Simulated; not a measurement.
# Run report: Rb$_{2}$MoO$_{6}$, single-point calculation

Rb$_{2}$MoO$_{6}$ (I-42m, 9 atoms in the cell), computed with DFT with a composed functional (PBE-form (κ = 0.573, μ = 0.2785) exchange, PBE correlation), PAW plane waves, no spin polarisation.

The structure is a generated one, with these elements put on the sites of a known structure type; it need not be a known phase. Figures and captions count atoms from 1; the log counts them from 0 in places.

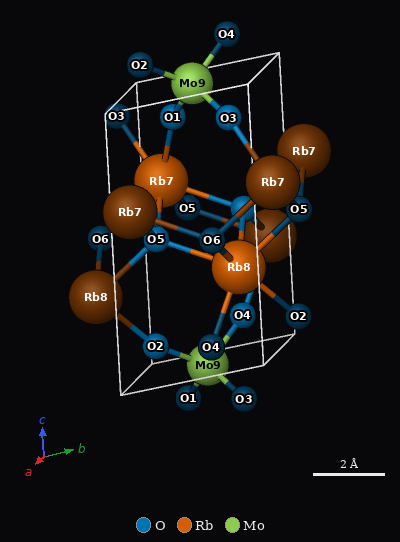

Fig. 1: The structure as given in the input (ball-and-stick view of the cell of the calculation, seen slightly off an axis; neighbours outside the cell are drawn fainter; atoms are numbered from 1 in the order of the input). Near neighbours in the crystal (not all of them lie inside the picture): O has 1 Mo at 1.83 Å and 1 Rb at 2.45 Å; O has 4 Rb at 2.50 Å; Rb has 6 O at 2.45 to 2.50 Å; Mo has 4 O at 1.83 Å.

### Summary

```tsv
quantity	value
outcome	converged
space group (tolerance 0.01 Å)	I-42m (121)
electrons treated	68
free energy	−14982.6705 eV
Fermi energy	2.918 eV
pressure	3.94 GPa
largest force (length of the vector)	2.731 eV/Å
hardware	1 thread of an Arm (aarch64) CPU, shared host
wall time	2.7 min
peak memory	0.61 GiB
```

### Notes

Warnings of the run: the structure was made exactly symmetric; the k-point mesh lowers the symmetry that the run can use.

### The input
```yaml
crystal:
  lattice:
    - [0.0, 4.30309712, 0.0]
    - [4.30309712, 0.0, 0.0]
    - [2.15154806, 2.15154806, -8.41361212]
  atoms:
    - { symbol: O, position: [0.31, 0.31, 0.88] }
    - { symbol: O, position: [0.69, 0.19, 0.12] }
    - { symbol: O, position: [0.81, 0.81, 0.88] }
    - { symbol: O, position: [0.19, 0.69, 0.12] }
    - { symbol: O, position: [0.75, 0.25, 0.5] }
    - { symbol: O, position: [0.25, 0.75, 0.5] }
    - { symbol: Rb, position: [0.174, 0.174, 0.652] }
    - { symbol: Rb, position: [0.826, 0.826, 0.348] }
    - { symbol: Mo, position: [0.5, 0.5, 0.0] }
  symmetry: { tolerance: 0.0003 }
kpoints:
  mp_grid: { grid: [8, 8, 4], shift: [0, 0, 0] }
  band_path:
    path:
      - [0.0, 0.0, 0.0]
      - [0.5, 0.5, 0.5]
      - [0.5, 0.5, 0.25]
      - [0.0, 0.5, 0.0]
      - [0.0, 0.0, 0.0]
      - [0.0, 0.0, -0.5]
      - [0.0, 0.46730304, -0.26634848]
    npoints: 8
magnetization:
  spin_polarized: false
scf:
  occupations: { method: fermi_dirac }
  lower_state_search: "off"
  max_iter: 200
hamiltonian:
  pseudopotentials: { kind: paw }
  xc:
    exchange: { pbe: { weight: 1.0, kappa: 0.573, mu: 0.2785 } }
    correlation: pbe
basis:
  ecutwfc: 420
  fft_grid_basis: typed
output:
  forces: true
  stress: true
  eigenvalues: true
  bader: true
  populations: true
  elf: true
  write_potential: true
  volumetric_format: npy
  dos:
    e_range: [-12, 8]
    de: 0.05
    projected: { site_lists: { Mo: [Mo], O: [O], Rb: [Rb] } }
checkpoint:
  read: saved_state
```

### The program's output
```
Warning: crystal.lattice misses the space group found at crystal.symmetry.tolerance 3.0e-4 in a digit that the deck types, which is why this is a warning: making the lattice exact moves one of its numbers by a whole unit of that number's last typed decimal, or more. The operation that it misses by the most changes a squared length by the fraction 1.68e-7. The run uses the lattice that is a stretch of the typed one, with no rotation, onto the one that keeps every operation to a double's rounding (on a very oblique basis the stretch itself rounds by more); the deck's lattice vector that moved farthest moved by 3.76e-7 Å. To run the lattice as typed, set crystal.symmetry.tolerance under 1.18e-7, the least fraction by which an operation that the lattice misses changes a squared length (the same key also sets how far an atom may lie from its image, so lowering it can lose operations that the atoms keep only within it), or set crystal.symmetry.detect: false (a key that needs symmetry detection or time reversal refuses this as the deck is read). crystal.lattice made exact, in Å and degrees: [[-1.8996176179503957e-15, 4.3030971199999986, -1.2786116889871187e-7], [4.3030971199999986, -1.8996176179503957e-15, -1.2786116889871176e-7], [2.151548309999998, 2.151548309999998, -8.413612247861192]]. Pasted over the deck's crystal.lattice, beside positions in fractional coordinates, it runs the same cell (given as lengths and angles, that cell in the form's own orientation, a rigid turn of the misfit's size from the one run here, for which a checkpoint.post_process_only pass over this run's state can be refused: where this run relaxes nothing, give such a pass this deck's own crystal.lattice, as typed; behind a relaxation, as crystal.lattice, the state's own cell, identity.cell in its checkpoint.json), and a matrix so pasted ends this notice, except on a very skew basis of the lattice, where the rounding of the pasted numbers themselves can read as a misfit: the cell is then moved again, and that move is told again. The lattice as run is in this notice's lattice.as_run_ang field (Run.prep()["deck_notices"] in Python, the deck_notice line of an events file, deck_notices of dft run --dry-run=json, or deck_notices in record.json in the deck's checkpoint.write directory).
Warning: crystal.symmetry: narrowed to the stabiliser of the k-point mesh — unitary ops 8 → 2; excluded 6 operations that carry a point of the 8×8×4 mesh (shift [0, 0, 0]) off the mesh (the run samples exactly the mesh kpoints.mp_grid names, as under crystal.symmetry.detect: false, and its converged state has the mesh's symmetry, not the crystal's; ε∞, the Born charges and the force constants of a linear response (`dielectric:` by the response, `phonons.method: dfpt`) are averaged over those of the crystal's operations that the state keeps within a tolerance, where `mesh_tensors`, `unaveraged_element` or `gamma_mean_max_change_ev_ang2` stands beside them; a row that `dielectric.field_direction` solves alone is averaged likewise, with nothing beside; a Γ-centred mesh of equal divisions is mapped onto itself by every operation and keeps the whole group, as does a half-shifted one under kpoints.further_shifts: images)
Warning: checkpoint.read: basis.xc_grid differs: saved 1, current 2 (points along each axis for each point of the dense box; where the key is left out runs that use forces, runs that use the stress, dielectric runs by a finite field, finite-displacement phonons, runs of phonons.displacement_patterns under a GGA or a meta-GGA, phonons by method: dfpt, dielectric runs by the response, runs on support functions, runs on PAW files under a meta-GGA or a hybrid on one, runs at kind: all_electron or under a hybrid on a GGA, runs under a text's formulas of a gradient, and runs on PAW files that evaluate rPW86 or Becke's exchange or LYP's correlation can take a finer level, which can go by the root key accuracy; a number is taken as typed: the saved number, typed, holds this deck to the state's level, where the deck is accepted there); the SCF iterates at this deck's level from the saved density; a trajectory continued from that state goes on on another energy surface; basis.xc_grid: 1, typed and accepted, keeps it on the saved one
Engine: dft, aarch64-unknown-linux-gnu
Pseudopotentials: kind: paw
Pseudopotential: O, paw, valence charge 6, recommended cutoff 420 eV (normal), O.paw
Pseudopotential: Rb, paw, valence charge 9, recommended cutoff 420 eV (normal), Rb.paw
Pseudopotential: Mo, paw, valence charge 14, recommended cutoff 420 eV (normal), Mo.paw
Functional definition: unnamed
  exchange = pbe_x(kappa = 0.573, mu = 0.2785)
  correlation = pbe_c
Crystal: 9 atoms, lattice volume = 155.792 Å³
Basis set: ecut = 420 eV, 2997 PW (Γ), exchange–correlation on 60×60×120 points (8 copies of the dense FFT grid, shifted against one another)
Bands: 43, of which v1, the nominal top of the filled ones, is band 34 counted from 1 (33 counted from 0)
Symmetry: 2 space group operations
k-points: 78 of 256 (time reversal used)
Non-local potential: O, projectors of the file, l = 0: 2, l = 1: 2, l = 2: 1
Non-local potential: Rb, projectors of the file, l = 0: 3, l = 1: 2, l = 2: 2
Non-local potential: Mo, projectors of the file, l = 0: 3, l = 1: 2, l = 2: 2, l = 3: 1
PAW form: soft (Blöchl's): semilocal exchange-correlation on the pseudo side does not see the compensation charge
PAW frozen core: O, regenerated for the run's functional, and the local potential with it (the file was generated under x = pbe(κ = 0.804, μ = 0.2195149727645171), c = pbe(β = 0.06672455060314922))
PAW frozen core: Rb, regenerated for the run's functional, and the local potential with it (the file was generated under x = pbe(κ = 0.804, μ = 0.2195149727645171), c = pbe(β = 0.06672455060314922))
PAW frozen core: Mo, regenerated for the run's functional, and the local potential with it (the file was generated under x = pbe(κ = 0.804, μ = 0.2195149727645171), c = pbe(β = 0.06672455060314922))
PAW one-centre angular grid: O, 110 points (default); XC on 64 Gauss nodes
PAW one-centre angular grid: Rb, 110 points (default); XC on 64 Gauss nodes
PAW one-centre angular grid: Mo, 590 points (default); XC on 64 Gauss nodes
Initial density: read from a saved state, or passed on in memory by an earlier SCF of this step, an earlier step, the calling program or the single point that the run made first
Initial wavefunctions: pseudopotential atomic-orbital guess
Functional: x = pbe(κ = 0.573, μ = 0.2785), c = pbe(β = 0.06672455060314922)
iter 1 solved again at ethr=5.47e-5 eV; its pass at ethr=3.10e-3 eV (dr2=3.72e-2 eV) is discarded
SCF iter   1: F=—  HF=-14982.662483 eV  |F-HF|=—  |Δ(HF+E_count)|=         —  Δρ=2.95e-3  dr2=3.00e-2  ethr=5.47e-5  ⟨swp⟩=2.0  Hψ=19297  notcnv=0
preconditioner: auto → LDOS  [metal: Δε(μ)=0.005 eV  Ē_g=11.575 eV  σ=0.100 eV  W_gap=0.01  n_scr=42 (ndim 8)  ℏωp=23.0 eV  f_vac=0.110  D(μ)=16.56/eV (n_scr^D=214)  β→1.0]
SCF iter   2: F=—  HF=-14982.670467 eV  |F-HF|=—  |Δ(HF+E_count)|=   7.98e-3  Δρ=6.14e-4  dr2=6.01e-4  ethr=4.41e-5  ⟨swp⟩=1.8  Hψ=3421  notcnv=0
SCF iter   3: F=—  HF=-14982.670523 eV  |F-HF|=—  |Δ(HF+E_count)|=   5.63e-5  Δρ=6.62e-4  dr2=3.23e-4  ethr=8.83e-7  ⟨swp⟩=2.9  Hψ=6102  notcnv=0
SCF iter   4: F=—  HF=-14982.670461 eV  |F-HF|=—  |Δ(HF+E_count)|=   6.22e-5  Δρ=9.89e-5  dr2=1.78e-5  ethr=4.74e-7  ⟨swp⟩=2.3  Hψ=4969  notcnv=0
SCF iter   5: F=—  HF=-14982.670522 eV  |F-HF|=—  |Δ(HF+E_count)|=   6.10e-5  Δρ=5.15e-5  dr2=5.16e-6  ethr=2.62e-8  ⟨swp⟩=1.0  Hψ=3354  notcnv=0
SCF iter   6: F=—  HF=-14982.670522 eV  |F-HF|=—  |Δ(HF+E_count)|=   1.71e-8  Δρ=3.18e-5  dr2=1.96e-6  ethr=7.59e-9  ⟨swp⟩=2.4  Hψ=5865  notcnv=0
SCF iter   7: F=—  HF=-14982.670521 eV  |F-HF|=—  |Δ(HF+E_count)|=   4.95e-7  Δρ=2.05e-5  dr2=5.56e-7  ethr=2.88e-9  ⟨swp⟩=2.2  Hψ=6028  notcnv=0
SCF iter   8: F=-14982.670521 eV  HF=-14982.670521 eV  |F-HF|=1.89e-8  |Δ(HF+E_count)|=   1.18e-7  Δρ=3.67e-6  dr2=1.19e-8  ethr=1.47e-10  ⟨swp⟩=7.0  Hψ=23707  notcnv=0
SCF 1 converged in 8 iterations: F = -14982.670521 eV  dr2 = 1.19e-8
  greatest PAW one-centre occupation: 0.999 electrons in one spin orbital (limit 2), on the Mo atom at site 8 (counted from 0), in its partial waves of l = 0
```

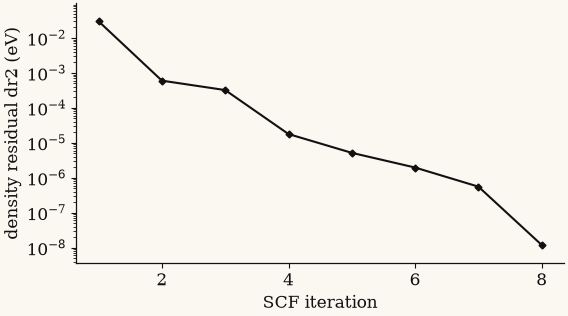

Fig. 2: Convergence of the self-consistent field: density residual dr2 against the SCF iteration. The residual falls at every step.

```
NSCF: frozen V_eff on 49 k-points
SCF converged after 8 iterations
Free energy (F): -14982.670521 eV
Harris-Foulkes:  -14982.670521 eV  (|F-HF|=1.89e-8)
Internal energy: -14982.139819 eV  (E = F + TS)
E sigma→0 (E₀):  -14982.405170 eV
Entropy (-TS):   -0.530702 eV (-58.967 meV/atom)
Fermi energy:    2.917719 eV
--- Per-component energies (eV) ---
  E_band       = -537.972015
  E_kinetic    = 1858.762873
  E_local      = -5238.663422  (includes V_loc(G=0)·N_el)
  E_nonlocal   = 786.281149
  E_hartree    = 1774.861642
  E_xc         = -885.964095
  E_vxc        = -1063.611736  (∫ρ·V_xc dr)
  E_paw        = -9471.651333  (= ΣΔE_a)
  E_vpaw       = -430.476329  (= ΣTr[D̂ρ^β])
  E_aug_tail   = 0.014224  (compensation charges beyond the density's cutoff)
  E_ewald      = -3805.805043
  E_core_change = 0.024185  (= ΣΔE_core)
  E_smearing   = -0.530702  (= −TS)
  E_closure    = -0.000000  (closes the sum)
  Σ components = -14982.670521   (vs F -14982.670521, Δ=0.00e0)
--- Forces (eV/Å), atoms counted from 1 ---
  atom   1  O      1.63286735     1.63286735    -1.45828921
  atom   2  O      1.63287813    -1.63288523     1.45828244
  atom   3  O     -1.63286829    -1.63286829    -1.45827123
  atom   4  O     -1.63288523     1.63287813     1.45828244
  atom   5  O     -0.00000003     0.00000006     0.00000610
  atom   6  O      0.00000006    -0.00000003     0.00000610
  atom   7  Rb     0.00000191     0.00000191     0.03227474
  atom   8  Rb     0.00000441     0.00000441    -0.03227859
  atom   9  Mo     0.00000280     0.00000280    -0.00001314
  max |Σ_I F_I| component: 1.10e-6 eV/Å
--- Stress (GPa, compression-positive) ---
        2.087016       0.000075      -0.000037
        0.000075       2.087016      -0.000037
       -0.000037      -0.000037       7.659118
  P = ⅓ Tr σ = 3.9444 GPa (39.444 kbar)
--- Band table (eV; the first three rows and the last of 78) ---
  k-point 0: bands = ["-57.7891", "-31.9708", "-31.9708", "-31.9548", "-19.8597", "-19.6835", "-13.4131", "-12.8129", "-12.6295", "-12.6295", "-12.5151", "-12.2519", "-4.3660", "-4.3660", "-3.9996", "-3.8911", "-3.8911", "-3.7305", "-0.6551", "-0.2790", "-0.0440", "0.1875", "0.1875", "1.4116", "1.8587", "2.0290", "2.1808", "2.1808", "2.2049", "2.5534", "2.6719", "2.6719", "2.7699", "2.7699", "3.1901", "3.1901", "6.5645", "7.0072", "8.3242", "8.3242", "8.8944", "9.0977", "11.4202"]
  k-point 1: bands = ["-57.7891", "-31.9708", "-31.9708", "-31.9549", "-19.8589", "-19.6844", "-13.4023", "-12.8435", "-12.6295", "-12.6295", "-12.4951", "-12.2519", "-4.3656", "-4.3656", "-3.9688", "-3.8919", "-3.8919", "-3.7649", "-0.6519", "-0.2919", "-0.0261", "0.1911", "0.1911", "1.3934", "1.9204", "1.9326", "2.1925", "2.1925", "2.3174", "2.4833", "2.5583", "2.5583", "2.8685", "2.8685", "3.1927", "3.1927", "6.5693", "6.9941", "8.3200", "8.3200", "8.8948", "9.3197", "10.9502"]
  k-point 2: bands = ["-57.7891", "-31.9708", "-31.9708", "-31.9549", "-19.8581", "-19.6854", "-13.3908", "-12.8721", "-12.6295", "-12.6295", "-12.4778", "-12.2519", "-4.3651", "-4.3651", "-3.9205", "-3.8927", "-3.8927", "-3.8168", "-0.6486", "-0.3044", "-0.0087", "0.1944", "0.1944", "1.3756", "1.8540", "2.0291", "2.2079", "2.2079", "2.3878", "2.3896", "2.4859", "2.4859", "2.9213", "2.9213", "3.1949", "3.1949", "6.5737", "6.9809", "8.3155", "8.3155", "8.9015", "9.7013", "10.3684"]
  k-point 77: bands = ["-57.7888", "-31.9770", "-31.9770", "-31.9532", "-19.6930", "-19.6926", "-12.8917", "-12.8881", "-12.8553", "-12.8547", "-12.6420", "-12.6413", "-4.3261", "-4.3167", "-4.2217", "-4.2102", "-3.5567", "-3.5391", "-0.2419", "-0.2177", "0.0168", "0.5274", "0.8757", "0.9683", "1.1309", "1.4290", "1.4569", "2.3558", "2.4755", "2.6665", "2.6718", "2.8286", "2.8421", "2.9735", "3.0327", "3.0378", "6.9926", "7.1667", "8.9152", "8.9181", "8.9326", "11.1044", "11.3830"]
--- Löwdin populations: 9 sites ---
  site symbol       q [e]
     0      O      6.5187
     1      O      6.5187
     2      O      6.5187
     3      O      6.5187
     4      O      6.5291
     5      O      6.5291
     6     Rb      8.0670
     7     Rb      8.0670
     8     Mo     12.3763
  spilling = 0.005247 (of n_electrons = 68.000000)
--- Bader charges: 9 sites ---
  site symbol  charge [e]  shift [e]
     0      O     -0.8091     0.0030
     1      O     -0.8091     0.0030
     2      O     -0.8091     0.0030
     3      O     -0.8091     0.0030
     4      O     -0.5313     0.0000
     5      O     -0.5313     0.0000
     6     Rb      0.8970     0.0000
     7     Rb      0.8970     0.0000
     8     Mo      2.5051     0.0121
  estimated error of the sums over rays = 5.8e-4 e
```

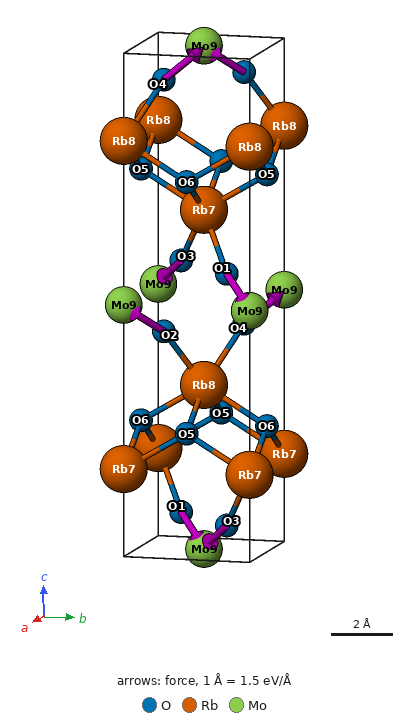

Fig. 3: Forces on the atoms as pink arrows (ball-and-stick view of the cell 2 times as large as that of the calculation, set on its symmetry axes, seen slightly off an axis; atoms are numbered from 1 in the order of the input); the smallest are left out. The largest act on O1, O2, O3, O4 (2.73 eV/Å). The geometry is not a stationary point of this energy.

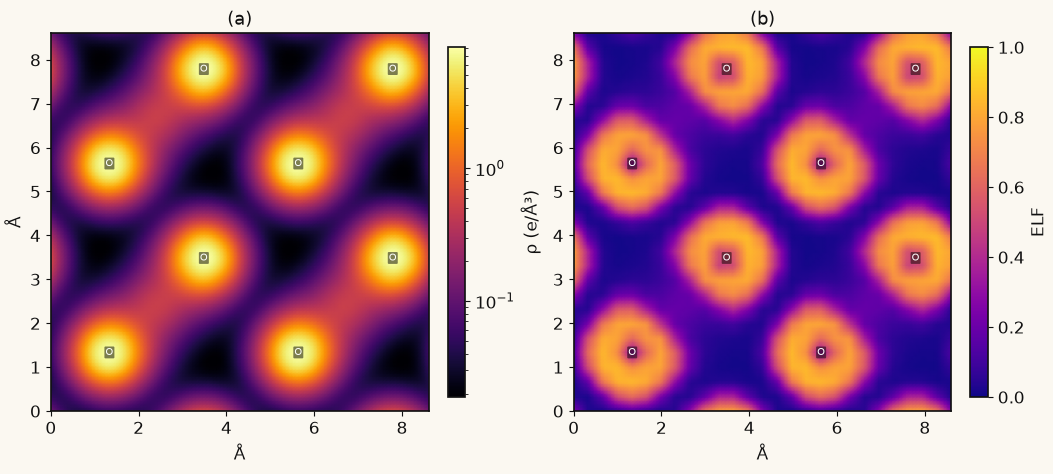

Fig. 4: (a) valence pseudo-density; (b) electron localisation function on the plane of lattice vectors 1 and 2 of the input at fractional height 0.880 along vector 3, 2 × 2 cells, interpolated from points about 0.3 Å apart. The plane passes within 0.2 Å of O sites. The density in this plane falls to 0.02 e/Å³ at its lowest. The fields are smooth PAW fields, not the true ones close to the nuclei.

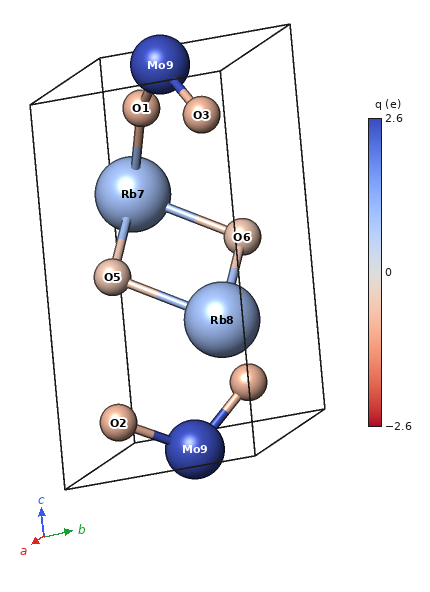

Fig. 5: Bader charges, as the colour of each atom (ball-and-stick view of the cell of the calculation, seen slightly off an axis; atoms are numbered from 1 in the order of the input). By element: O −0.81 to −0.53, Rb +0.90 and Mo +2.51 e.
